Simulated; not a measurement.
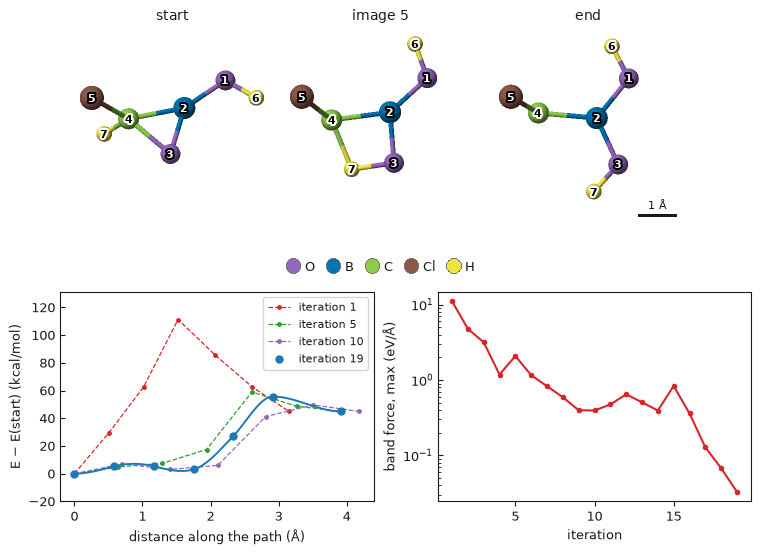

A nudged-elastic-band calculation for CH2BClO2. Images are numbered from 0 (start) to 6 (end). The plot follows the band through its iterations. Style: ball-and-stick. Shown from a free direction.

These are results of RKS PBE-D4/def2-SVP, not measurements. Set-up: 5 movable images; climbing image; force threshold 0.05 eV/Å; iteration limit 60; starting path through a guess of the saddle point.

Did the band converge, and can the barrier be trusted?

Answer. The run is converged, with reservations. The band converged in 19 iterations. The largest component of the band force went from 11 to 0.033 eV/Å. The climbing image converged on the top of the path. Its vibrational analysis gives one imaginary mode (1315i cm⁻¹), as a transition state must have. The first iteration put the highest image at 111.3 kcal/mol. The energy climbs by 55.7 kcal/mol to image 5 and then falls by 10.8 kcal/mol, so the end point sits at +44.9 kcal/mol. The profile has 2 maxima (images 2, 5) with a dip at image 3 (+3.1 kcal/mol), so the process runs in steps.

The run took 64 s on 2 threads of AMD EPYC 9R14 (Zen 4), with other jobs on the host, peak memory 0.14 GiB.
